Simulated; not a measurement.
# Cl: a trial structure relaxed

The task: take a trial cell of Cl to zero force and stress.

Method: DFT PBE, scalar-relativistic, plane waves, PAW.

2 further runs of the same task are left out: 1 that didn't finish, 1 set aside as unsound or not needed.

## 1. Starting point

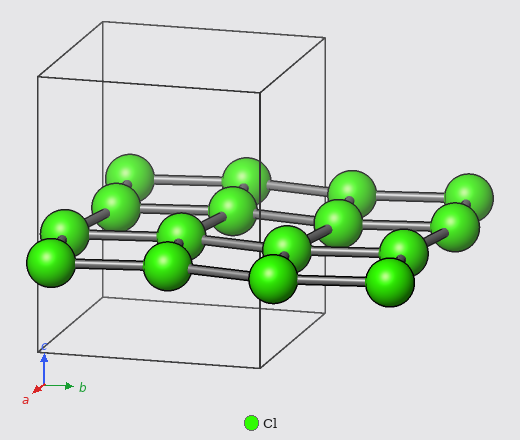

The starting structure, seen slightly off an axis (chlorine green). 2×2×1 cells are drawn.

Coordinates:

```
Cl
1.0
     4.46361    0.00000    0.00000
     0.00000    4.46361    0.00000
     0.00000    0.00000    5.48379
Cl
4
Direct
  0.79233 0.29233 0.50000
  0.20767 0.70767 0.50000
  0.70767 0.79233 0.50000
  0.29233 0.20767 0.50000
```

Recipe of the guess: random cell by space group and Wyckoff sites (P4/mbm, No. 127). Lengths come from tabulated atomic sizes and are only a guess.

## 2. Probe: one point on a coarse mesh

Contents of input.yaml:

```yaml
crystal:
  lattice:
    - [4.46360917, 0.0, 0.0]
    - [0.0, 4.46360917, 0.0]
    - [0.0, 0.0, 5.48378859]
  atoms:
    - { symbol: Cl, position: [0.79233228, 0.29233228, 0.5] }
    - { symbol: Cl, position: [0.20766772, 0.70766772, 0.5] }
    - { symbol: Cl, position: [0.70766772, 0.79233228, 0.5] }
    - { symbol: Cl, position: [0.29233228, 0.20766772, 0.5] }
basis:
  ecutwfc: 420
kpoints:
  mp_grid: { grid: [4, 4, 4] }
hamiltonian:
  xc: pbe
scf:
  occupations: { method: gaussian, width: 0.1 }
  lower_state_search: "off"
output:
  forces: true
  stress: true
  eigenvalues: true
```

Launch:

```sh
$ dft run input.yaml --threads 1 --pin off --max-ram 2560MiB --backend cpu --events-out ev --progress --plain --runs-dir out
```

Standard output, cut to the lines that bear on the results:

```text
[...]
SCF converged after 6 iterations
Free energy (F): -4312.276922 eV
[...]
E sigma→0 (E₀):  -4312.262716 eV
Entropy (-TS):   -0.028412 eV (-7.103 meV/atom)
Fermi energy:    3.769624 eV
[...]
--- Forces (eV/Å), atoms counted from 1 ---
  atom   1  Cl     0.49765195     0.49765195     0.00000000
  atom   2  Cl    -0.49765195    -0.49765195     0.00000000
  atom   3  Cl    -0.49765195     0.49765195     0.00000000
  atom   4  Cl     0.49765195    -0.49765195     0.00000000
[...]
--- Stress (GPa, compression-positive) ---
       39.382534       0.000000       0.000000
        0.000000      39.382534       0.000000
        0.000000       0.000000      -0.047558
  P = ⅓ Tr σ = 26.2392 GPa (262.392 kbar)
--- Band table (eV; the first three rows and the last of 18) ---
  k-point 0: bands = ["-17.3747", "-12.9624", "-12.9624", "-9.8712", "-6.7984", "-6.5128", "-3.9783", "-3.9783", "-3.6933", "-0.1663", "-0.1663", "2.0011", "2.7984", "5.8320", "5.8320", "5.9824", "6.6022", "9.0670"]
[...]
```

It took 3.6 s on 1 thread of Arm Neoverse N1, shared host; peak memory 0.31 GiB.

Read-out: pressure 26.2 GPa, largest force 0.70 eV/Å, gap on this mesh none (metal). A guess like this is first relaxed loosely on the coarse mesh.

## 3. Coarse relaxation

input.yaml, as its differences from that of step 2:

```diff
@@ -23 +23,6 @@
   eigenvalues: true
+relax:
+  adjacent_minimum: "off"
+  f_tol: 0.04
+  max_steps: 70
+  cell: { stress_tol: 0.4 }
```

Launch:

```sh
$ dft run input.yaml --threads 1 --pin off --max-ram 2560MiB --backend cpu --events-out ev --progress --plain --runs-dir out
```

Standard output:

```text
Warning: RAYON_NUM_THREADS=1 ignored (pool sized by the plan → 1); use --threads N
Engine: dft, aarch64-unknown-linux-gnu
Pseudopotentials: kind: paw
Pseudopotential: Cl, paw, valence charge 7, recommended cutoff 420 eV (normal), Cl.paw
Functional definition: PBE
  parameter kappa = 0.804
  parameter beta = 0.06672455060314922
  exchange = pbe_x(kappa = kappa, mu = beta*pi^2/3)
  correlation = pbe_c(beta = beta)
Crystal: 4 atoms, lattice volume = 109.258 Å³
Basis set: ecut = 420 eV, 2131 PW (Γ), exchange–correlation on 60×60×80 points (8 copies of the dense FFT grid, shifted against one another)
Bands: 18, of which v1, the nominal top of the filled ones, is band 14 counted from 1 (13 counted from 0)
Symmetry: 16 space group operations
Space group: P4/mbm (ITA 127), of the structure as read, at distance tolerance 4.8e-5 Å
k-points: 18 of 64
Non-local potential: Cl, projectors of the file, l = 0: 2, l = 1: 2, l = 2: 2
PAW form: soft (Blöchl's): semilocal exchange-correlation on the pseudo side does not see the compensation charge
PAW one-centre angular grid: Cl, 110 points (default); XC on 64 Gauss nodes
Initial density: superposition of atomic densities (neutral atoms: chi_scale 0, normalization atom), corrected by the library's trained network
Initial wavefunctions: pseudopotential atomic-orbital guess
Functional: x = pbe(κ = 0.804, μ = 0.2195149727645171), c = pbe(β = 0.06672455060314922)
SCF iter   1: F=—  HF=-4312.272684 eV  |F-HF|=—  |Δ(HF+E_count)|=         —  Δρ=4.02e-3  dr2=1.62e-2  ethr=1.77e-3  ⟨swp⟩=6.7  Hψ=1829  notcnv=0
preconditioner: auto → LDOS  [metal: Δε(μ)=0.062 eV  Ē_g=11.844 eV  σ=0.100 eV  W_gap=0.31  n_scr=18 (ndim 8)  ℏωp=18.8 eV  f_vac=0.369  D(μ)=5.29/eV (n_scr^D=40)  β→1.0]
SCF iter   2: F=—  HF=-4312.278186 eV  |F-HF|=—  |Δ(HF+E_count)|=   5.50e-3  Δρ=2.27e-3  dr2=4.49e-3  ethr=5.79e-5  ⟨swp⟩=2.1  Hψ=768  notcnv=0  defer=3
SCF iter   3: F=—  HF=-4312.277055 eV  |F-HF|=—  |Δ(HF+E_count)|=   1.13e-3  Δρ=5.26e-4  dr2=2.58e-4  ethr=1.60e-5  ⟨swp⟩=2.0  Hψ=540  notcnv=0  defer=3
SCF iter   4: F=—  HF=-4312.276964 eV  |F-HF|=—  |Δ(HF+E_count)|=   9.08e-5  Δρ=7.94e-5  dr2=6.60e-6  ethr=9.23e-7  ⟨swp⟩=2.6  Hψ=571  notcnv=0  defer=3
SCF iter   5: F=—  HF=-4312.276922 eV  |F-HF|=—  |Δ(HF+E_count)|=   4.19e-5  Δρ=1.75e-5  dr2=1.58e-7  ethr=2.36e-8  ⟨swp⟩=2.2  Hψ=575  notcnv=0  defer=3
SCF iter   6: F=-4312.276922 eV  HF=-4312.276922 eV  |F-HF|=1.41e-8  |Δ(HF+E_count)|=   2.89e-7  Δρ=2.92e-6  dr2=4.32e-9  ethr=3.57e-10  ⟨swp⟩=6.6  Hψ=1492  notcnv=0
SCF 1 converged in 6 iterations: F = -4312.276922 eV  dr2 = 4.32e-9
relax step   1: F+E_penalty+E_count = -4312.27692226 eV  Δ(F+E_penalty+E_count) = +0.000e0 eV  max|allowed force component| = 4.977e-1 eV/Å  Δτ_max = 0.0000 Å  P = +26.239 GPa  Ω = 109.258 Å³  (6 SCF iters, dr2 threshold 1.00e-7 eV, accepted)
Crystal: 4 atoms, lattice volume = 120.165 Å³
Basis set: ecut = 420 eV, 2347 PW (Γ), exchange–correlation on 60×60×80 points (8 copies of the dense FFT grid, shifted against one another)
Initial density: handed on by an earlier stage of this run
Initial wavefunctions: those handed on with the density
iter 1 solved again at ethr=1.66e-4 eV; its pass at ethr=3.10e-3 eV (dr2=4.65e-2 eV) is discarded
SCF iter   1: F=—  HF=-4314.359578 eV  |F-HF|=—  |Δ(HF+E_count)|=         —  Δρ=5.50e-3  dr2=4.57e-2  ethr=1.66e-4  ⟨swp⟩=1.1  Hψ=2142  notcnv=0
preconditioner: auto → LDOS  [insulator: Δε(μ)=0.206 eV  Ē_g=11.162 eV  σ=0.100 eV  W_gap=0.71  n_scr=18 (ndim 8)  ℏωp=17.9 eV  f_vac=0.368  D(μ)=2.91/eV (n_scr^D=18)  ε∞_Penn≈3.6  β→1.0]
SCF iter   2: F=—  HF=-4314.344664 eV  |F-HF|=—  |Δ(HF+E_count)|=   1.49e-2  Δρ=2.29e-3  dr2=4.76e-3  ethr=1.63e-4  ⟨swp⟩=2.1  Hψ=675  notcnv=0
SCF iter   3: F=—  HF=-4314.344092 eV  |F-HF|=—  |Δ(HF+E_count)|=   5.72e-4  Δρ=3.62e-4  dr2=1.48e-4  ethr=1.70e-5  ⟨swp⟩=2.0  Hψ=641  notcnv=0
SCF iter   4: F=—  HF=-4314.344098 eV  |F-HF|=—  |Δ(HF+E_count)|=   6.58e-6  Δρ=1.35e-4  dr2=1.87e-5  ethr=5.29e-7  ⟨swp⟩=2.0  Hψ=546  notcnv=0
iter 5 did not close the SCF: its close was put off until two iterations running show no level that it waits for move by more than its bar (scf_convergence_deferred on its scf_iter line)
SCF iter   5: F=-4314.344097 eV  HF=-4314.344097 eV  |F-HF|=4.05e-7  |Δ(HF+E_count)|=   1.83e-6  Δρ=1.66e-5  dr2=1.67e-7  ethr=1.43e-9  ⟨swp⟩=4.9  Hψ=1711  notcnv=0
SCF iter   6: F=-4314.344097 eV  HF=-4314.344097 eV  |F-HF|=1.84e-8  |Δ(HF+E_count)|=   4.40e-7  Δρ=3.60e-6  dr2=6.16e-9  ethr=5.95e-10  ⟨swp⟩=2.0  Hψ=1217  notcnv=0
SCF 2 converged in 6 iterations: F = -4314.344097 eV  dr2 = 6.16e-9
relax step   2: F+E_penalty+E_count = -4314.34409704 eV  Δ(F+E_penalty+E_count) = -2.067e0 eV  max|allowed force component| = 2.451e-1 eV/Å  Δτ_max = 0.0154 Å  P = +14.353 GPa  Ω = 120.165 Å³  energy of the carried Pulay correction = -1.443e-4 eV  (6 SCF iters, dr2 threshold 4.00e-7 eV, accepted)
Crystal: 4 atoms, lattice volume = 131.550 Å³
Basis set: ecut = 420 eV, 2567 PW (Γ), exchange–correlation on 60×60×80 points (8 copies of the dense FFT grid, shifted against one another)
iter 1 solved again at ethr=1.19e-4 eV; its pass at ethr=3.10e-3 eV (dr2=3.32e-2 eV) is discarded
SCF iter   1: F=—  HF=-4315.455219 eV  |F-HF|=—  |Δ(HF+E_count)|=         —  Δρ=4.55e-3  dr2=3.27e-2  ethr=1.19e-4  ⟨swp⟩=1.0  Hψ=2162  notcnv=0
preconditioner: auto → LDOS  [insulator: Δε(μ)=0.239 eV  Ē_g=10.674 eV  σ=0.100 eV  W_gap=0.74  n_scr=18 (ndim 8)  ℏωp=17.1 eV  f_vac=0.365  D(μ)=2.48/eV (n_scr^D=18)  ε∞_Penn≈3.6  β→1.0]
SCF iter   2: F=—  HF=-4315.444831 eV  |F-HF|=—  |Δ(HF+E_count)|=   1.04e-2  Δρ=1.95e-3  dr2=3.92e-3  ethr=1.17e-4  ⟨swp⟩=2.1  Hψ=675  notcnv=0
SCF iter   3: F=—  HF=-4315.444014 eV  |F-HF|=—  |Δ(HF+E_count)|=   8.17e-4  Δρ=2.37e-4  dr2=7.19e-5  ethr=1.40e-5  ⟨swp⟩=2.0  Hψ=601  notcnv=0
SCF iter   4: F=—  HF=-4315.443931 eV  |F-HF|=—  |Δ(HF+E_count)|=   8.25e-5  Δρ=8.97e-5  dr2=7.63e-6  ethr=2.57e-7  ⟨swp⟩=2.0  Hψ=539  notcnv=0
iter 5 did not close the SCF: its close was put off until two iterations running show no level that it waits for move by more than its bar (scf_convergence_deferred on its scf_iter line)
SCF iter   5: F=-4315.443931 eV  HF=-4315.443931 eV  |F-HF|=1.69e-7  |Δ(HF+E_count)|=   3.68e-7  Δρ=1.29e-5  dr2=1.27e-7  ethr=1.43e-9  ⟨swp⟩=4.7  Hψ=1702  notcnv=0
iter 6 did not close the SCF: its close was put off until two iterations running show no level that it waits for move by more than its bar (scf_convergence_deferred on its scf_iter line)
SCF iter   6: F=-4315.443931 eV  HF=-4315.443931 eV  |F-HF|=1.08e-8  |Δ(HF+E_count)|=   1.91e-7  Δρ=3.36e-6  dr2=7.51e-9  ethr=4.55e-10  ⟨swp⟩=2.0  Hψ=1202  notcnv=0
SCF iter   7: F=-4315.443931 eV  HF=-4315.443931 eV  |F-HF|=3.69e-10  |Δ(HF+E_count)|=   1.22e-8  Δρ=4.93e-7  dr2=1.51e-10  ethr=2.68e-11  ⟨swp⟩=1.0  Hψ=975  notcnv=0
SCF 3 converged in 7 iterations: F = -4315.443931 eV  dr2 = 1.51e-10
relax step   3: F+E_penalty+E_count = -4315.44393088 eV  Δ(F+E_penalty+E_count) = -1.100e0 eV  max|allowed force component| = 9.873e-2 eV/Å  Δτ_max = 0.0129 Å  P = +6.556 GPa  Ω = 131.550 Å³  energy of the carried Pulay correction = -2.810e-4 eV  (7 SCF iters, dr2 threshold 4.00e-7 eV, accepted)
[... from here on, the SCF cycles and remarks between the steps are left out ...]
relax step   4: F+E_penalty+E_count = -4315.89256671 eV  Δ(F+E_penalty+E_count) = -4.486e-1 eV  max|allowed force component| = 3.343e-3 eV/Å  Δτ_max = 0.0120 Å  P = +1.622 GPa  Ω = 142.150 Å³  energy of the carried Pulay correction = -3.974e-4 eV  (5 SCF iters, dr2 threshold 4.00e-7 eV, accepted)
relax step   5: F+E_penalty+E_count = -4315.95132746 eV  Δ(F+E_penalty+E_count) = -5.876e-2 eV  max|allowed force component| = 1.646e-1 eV/Å  Δτ_max = 0.0175 Å  P = +0.045 GPa  Ω = 145.937 Å³  energy of the carried Pulay correction = -4.366e-4 eV  (5 SCF iters, dr2 threshold 4.00e-7 eV, accepted)
relax step   6: F+E_penalty+E_count = -4316.10391349 eV  Δ(F+E_penalty+E_count) = -1.526e-1 eV  max|allowed force component| = 2.434e-1 eV/Å  Δτ_max = 0.1407 Å  P = -2.335 GPa  Ω = 152.551 Å³  energy of the carried Pulay correction = -5.025e-4 eV  (6 SCF iters, dr2 threshold 4.00e-7 eV, accepted)
relax step   7: F+E_penalty+E_count = -4316.17497302 eV  Δ(F+E_penalty+E_count) = -7.106e-2 eV  max|allowed force component| = 6.391e-2 eV/Å  Δτ_max = 0.1074 Å  P = -2.661 GPa  Ω = 153.768 Å³  energy of the carried Pulay correction = -5.143e-4 eV  (6 SCF iters, dr2 threshold 4.00e-7 eV, accepted)
relax step   8: F+E_penalty+E_count = -4316.36491499 eV  Δ(F+E_penalty+E_count) = -1.899e-1 eV  max|allowed force component| = 8.418e-3 eV/Å  Δτ_max = 0.0369 Å  P = -0.310 GPa  Ω = 142.693 Å³  energy of the carried Pulay correction = -4.031e-4 eV  (5 SCF iters, dr2 threshold 4.00e-7 eV, accepted)
relax step   9: F+E_penalty+E_count = -4316.36859900 eV  Δ(F+E_penalty+E_count) = -3.684e-3 eV  max|allowed force component| = 4.099e-5 eV/Å  Δτ_max = 0.0051 Å  P = -0.025 GPa  Ω = 137.306 Å³  energy of the carried Pulay correction = -3.454e-4 eV  (4 SCF iters, dr2 threshold 4.00e-7 eV, accepted)
relax step  10: F+E_penalty+E_count = -4316.37073748 eV  Δ(F+E_penalty+E_count) = -2.138e-3 eV  max|allowed force component| = 6.580e-3 eV/Å  Δτ_max = 0.0040 Å  P = +0.159 GPa  Ω = 130.470 Å³  energy of the carried Pulay correction = -2.686e-4 eV  (6 SCF iters, accepted)
relax step  11: F+E_penalty+E_count = -4316.37196967 eV  Δ(F+E_penalty+E_count) = -1.232e-3 eV  max|allowed force component| = 8.093e-3 eV/Å  Δτ_max = 0.0009 Å  P = +0.222 GPa  Ω = 123.085 Å³  energy of the carried Pulay correction = -1.806e-4 eV  (6 SCF iters, accepted)
relax step  12: F+E_penalty+E_count = -4316.38053462 eV  Δ(F+E_penalty+E_count) = -8.565e-3 eV  max|allowed force component| = 8.077e-3 eV/Å  Δτ_max = 0.0000 Å  P = +0.324 GPa  Ω = 123.085 Å³  stress off target by 4.76e-1 GPa  SCF on the basis re-selected at this cell (its energy is not comparable with the rows above)  (4 SCF iters)
relax step  13: F+E_penalty+E_count = -4316.38207064 eV  Δ(F+E_penalty+E_count) = -1.536e-3 eV  max|allowed force component| = 9.278e-4 eV/Å  Δτ_max = 0.0043 Å  P = +0.022 GPa  Ω = 124.735 Å³  energy of the carried Pulay correction = -1.917e-5 eV  (4 SCF iters, dr2 threshold 4.00e-7 eV, accepted)
iter 1 solved again at ethr=1.55e-7 eV; its pass at ethr=3.10e-3 eV (dr2=4.35e-5 eV) is discarded
SCF iter   1: F=—  HF=-4316.382187 eV  |F-HF|=—  |Δ(HF+E_count)|=         —  Δρ=1.55e-5  dr2=7.56e-8  ethr=1.55e-7  ⟨swp⟩=3.4  Hψ=2619  notcnv=0
SCF iter   2: F=—  HF=-4316.382094 eV  |F-HF|=—  |Δ(HF+E_count)|=   9.38e-5  Δρ=3.95e-6  dr2=1.37e-8  ethr=2.70e-10  ⟨swp⟩=2.7  Hψ=633  notcnv=0
SCF iter   3: F=-4316.382094 eV  HF=-4316.382094 eV  |F-HF|=2.76e-10  |Δ(HF+E_count)|=   3.50e-8  Δρ=1.57e-6  dr2=2.35e-9  ethr=9.14e-12  ⟨swp⟩=6.4  Hψ=1541  notcnv=0
SCF 14 converged in 3 iterations: F = -4316.382094 eV  dr2 = 2.35e-9
relax step  14: F+E_penalty+E_count = -4316.38209366 eV  Δ(F+E_penalty+E_count) = -2.302e-5 eV  max|allowed force component| = 9.252e-4 eV/Å  Δτ_max = 0.0000 Å  P = +0.022 GPa  Ω = 124.735 Å³  stress off target by 2.86e-2 GPa  SCF on the basis re-selected at this cell (its energy is not comparable with the rows above)  (3 SCF iters)
basis re-selected at this cell: Δ(F+E_penalty+E_count) = -2.302e-5 eV, ΔP = +0.000 GPa vs the last step (what re-selecting the basis moved, of the pressure what is left beyond the Pulay correction that the steps carried, after the strain that the cell walked since its last selection, with what the two solves' SCF thresholds leave and, on support functions, any second-order correction that the steps lacked; it is no measure of the basis error at this ecutwfc). This SCF's stress stands 2.86e-2 GPa from its target on what of the cell is left free (relax.cell.stress_tol is 4.00e-1 GPa) and its largest allowed force component is 9.25e-4 eV/Å (relax.f_tol is 4.00e-2 eV/Å): within both
SCF converged after 3 iterations
Free energy (F): -4316.382094 eV
Harris-Foulkes:  -4316.382094 eV  (|F-HF|=2.76e-10)
Internal energy: -4316.353954 eV  (E = F + TS)
E sigma→0 (E₀):  -4316.368024 eV
Entropy (-TS):   -0.028140 eV (-7.035 meV/atom)
Fermi energy:    0.445521 eV
--- Per-component energies (eV) ---
  E_band       = -158.775629
  E_kinetic    = 634.131757
  E_local      = -1318.834572  (includes V_loc(G=0)·N_el)
  E_nonlocal   = 114.731333
  E_hartree    = 438.406168
  E_xc         = -423.237656
  E_vxc        = -481.024492  (∫ρ·V_xc dr)
  E_paw        = -2634.507145  (= ΣΔE_a)
  E_vpaw       = 15.407453  (= ΣTr[D̂ρ^β])
  E_aug_tail   = 0.000377  (compensation charges beyond the density's cutoff)
  E_ewald      = -1127.044216
  E_smearing   = -0.028140  (= −TS)
  E_closure    = -0.000000  (closes the sum)
  Σ components = -4316.382094   (vs F -4316.382094, Δ=0.00e0)
--- Forces (eV/Å), atoms counted from 1 ---
  atom   1  Cl     0.00092520     0.00092520     0.00000000
  atom   2  Cl    -0.00092520    -0.00092520     0.00000000
  atom   3  Cl    -0.00092520     0.00092520     0.00000000
  atom   4  Cl     0.00092520    -0.00092520     0.00000000
  max |Σ_I F_I| component: 2.17e-19 eV/Å
--- Stress (GPa, compression-positive) ---
        0.028570       0.000000       0.000000
        0.000000       0.028570       0.000000
        0.000000       0.000000       0.009763
  P = ⅓ Tr σ = 0.0223 GPa (0.223 kbar)
--- Band table (eV; the first three rows and the last of 18) ---
  k-point 0: bands = ["-15.8438", "-14.0058", "-14.0058", "-12.2319", "-5.4965", "-5.4964", "-3.9461", "-3.9461", "-2.8598", "-1.3239", "-1.3239", "-0.0598", "1.2904", "1.2904", "2.1930", "2.1930", "5.9326", "7.0007"]
  k-point 1: bands = ["-15.8329", "-13.9982", "-13.9982", "-12.2263", "-5.4789", "-5.4789", "-3.9362", "-3.9362", "-3.0892", "-1.4482", "-1.4482", "-0.1324", "1.2940", "1.2940", "2.1952", "2.1953", "7.0509", "7.0789"]
  k-point 2: bands = ["-15.8219", "-13.9906", "-13.9906", "-12.2206", "-5.4612", "-5.4612", "-3.9263", "-3.9263", "-3.2979", "-1.5670", "-1.5670", "-0.2033", "1.2976", "1.2976", "2.1975", "2.1975", "7.1616", "7.6955"]
  k-point 17: bands = ["-14.2828", "-14.2828", "-14.2828", "-14.2828", "-1.9716", "-1.9716", "-1.9715", "-1.9715", "-1.8927", "-1.8927", "-1.8926", "-1.8926", "-1.8551", "-1.8551", "-1.8551", "-1.8551", "9.5786", "9.5786"]
--- Relaxed structure (12 steps of the walk, 12 accepted, 2 SCFs on fresh bases) ---
  F+E_penalty+E_count = -4316.38209366 eV   max|allowed force component| = 9.252e-4 eV/Å   (the final SCF, on the basis selected at the relaxed cell)
  cell:  # Å, volume = 124.7346 Å³
    - [5.252790862952443, 1.0339752647865779e-33, 0.0]
    - [4.6304109683920665e-33, 5.252790862952443, 0.0]
    - [0.0, 0.0, 4.5207122440673055]
  atoms:
    - { symbol: Cl, position: [0.7499115633155793, 0.24991156331557945, 0.49999999999999994] }
    - { symbol: Cl, position: [0.25008843668442055, 0.7500884366844206, 0.49999999999999994] }
    - { symbol: Cl, position: [0.7500884366844206, 0.7499115633155793, 0.49999999999999994] }
    - { symbol: Cl, position: [0.24991156331557945, 0.25008843668442055, 0.49999999999999994] }
```

Wall time 56 s (1 thread of Arm Neoverse N1, shared host); peak memory 0.34 GiB.

Relaxation path:

| step | E - E(step 1) (eV/cell) | largest force component (eV/Å) | pressure (GPa) | volume (Å³) |
| --- | --- | --- | --- | --- |
| 1 | 0.0000 | 0.4977 | 26.24 | 109.26 |
| 2 | -2.0672 | 0.2451 | 14.35 | 120.16 |
| 3 | -3.1670 | 0.0987 | 6.56 | 131.55 |
| 4 | -3.6156 | 0.0033 | 1.62 | 142.15 |
| 5 | -3.6744 | 0.1646 | 0.04 | 145.94 |
| 6 | -3.8270 | 0.2434 | -2.34 | 152.55 |
| 7 | -3.8981 | 0.0639 | -2.66 | 153.77 |
| 8 | -4.0880 | 0.0084 | -0.31 | 142.69 |
| 9 | -4.0917 | 0.0000 | -0.02 | 137.31 |
| 10 | -4.0938 | 0.0066 | 0.16 | 130.47 |
| 11 | -4.0950 | 0.0081 | 0.22 | 123.09 |
| 12 | -4.1036 | 0.0081 | 0.32 | 123.09 |
| 13 | -4.1051 | 0.0009 | 0.02 | 124.73 |
| 14 | -4.1052 | 0.0009 | 0.02 | 124.73 |

Step 1 is the start. Steps 12, 14 each repeat the geometry before them on a plane-wave basis chosen anew, so the energy can jump there without any move.

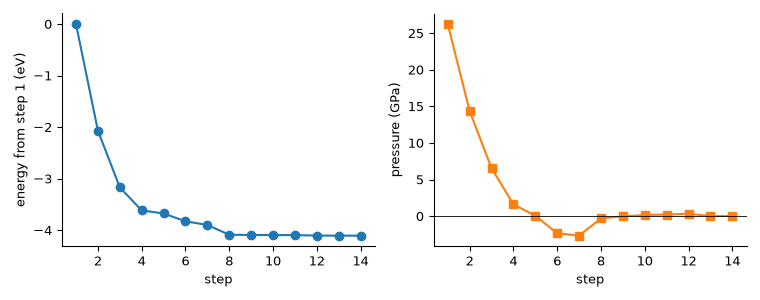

Energy and pressure along the relaxation.

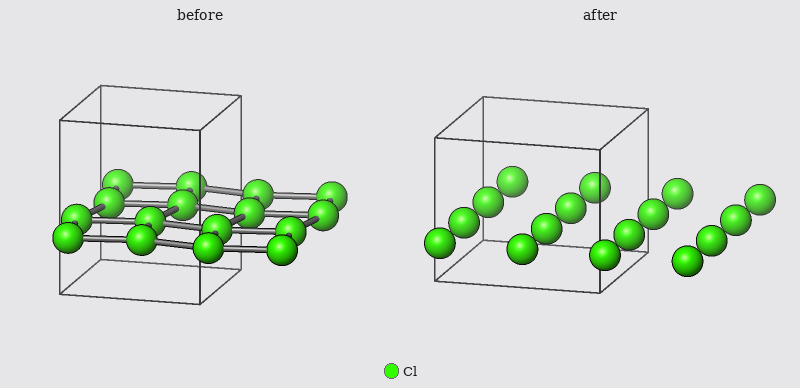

Before and after, at one scale.

|  | before | after | change |
| --- | --- | --- | --- |
| a (Å) | 4.464 | 5.253 | +17.7 % |
| b (Å) | 4.464 | 5.253 | +17.7 % |
| c (Å) | 5.484 | 4.521 | -17.6 % |
| volume (Å³/atom) | 27.31 | 31.18 | +14.2 % |
| shortest distance (Å) | 2.264 | 2.626 | +16.0 % |
| space group (0.01 Å) | P4/mbm | P4/mmm | changed |

The end holds layers, chains or molecules that no bond joins, and this functional has no dispersion term, so the space between them comes out too large.

Forces and stress were held to the start's 16 operations: a distortion of lower symmetry was not tested.

[end of part 1 of 4]
